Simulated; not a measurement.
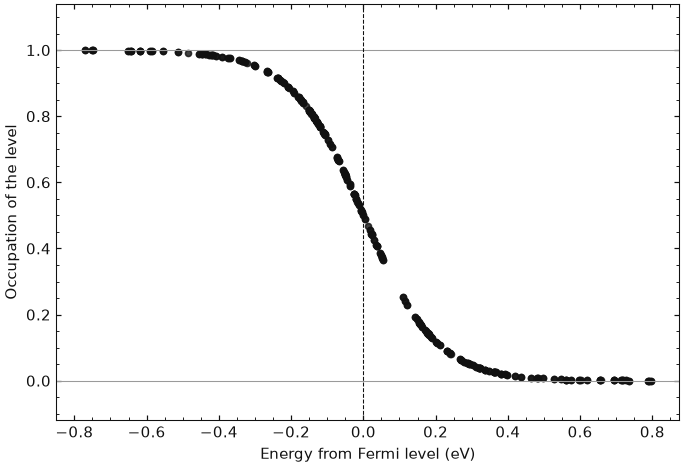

Occupations of the one-electron levels of the k mesh against their energy, from a run on HoCrSi, space group P6_3/mmc (No. 194), 6 atoms in the cell, with the program.

> Name the smearing function and its width.

Fermi-Dirac smearing with a width of 0.1 eV. The occupations stay between 0 and 1 and have long exponential tails; the slope at the Fermi level is 1/(4 × width).

Timing: the run behind this (6 atoms in its input) needed 2.1 min (wall time) on one thread of Arm Neoverse V2, with a peak memory of 0.52 GiB. The host was shared, and the program was a development build.
